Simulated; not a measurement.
```sh
dft run in.yaml --threads 2 --pin off --events-out ev --progress --plain --max-ram 4352MiB
```

```yaml
crystal:
  periodic: [false, false, false]
  atoms:
    - {symbol: O, position_ang: [0.869683, 0.702737, 1.126858]}
    - {symbol: Si, position_ang: [0.060180, -0.074134, 0.074157]}
    - {symbol: O, position_ang: [-0.179926, -1.552841, -0.276236]}
    - {symbol: F, position_ang: [-0.749936, 0.924240, -0.924778]}
basis:
  gaussian: {orbitals: "def2-TZVPPD.json"}
total_charge: -1
correlation: {method: ccsd_t}
```

Describe the molecule in this file.

The species is SiO₂F⁻. The point group is C2v. All atoms lie on one plane. Coordination: 1 Si trigonal planar.

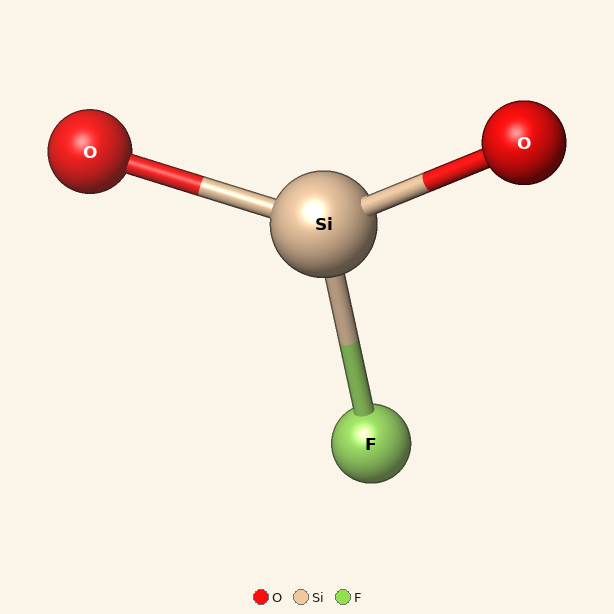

Cost: a run of the CCSD(T)/def2-TZVPPD calculation behind this (4 atoms in its input) needed 14 s of wall time on 2 threads of Arm Neoverse V1. The host was shared, and the program was a development build.
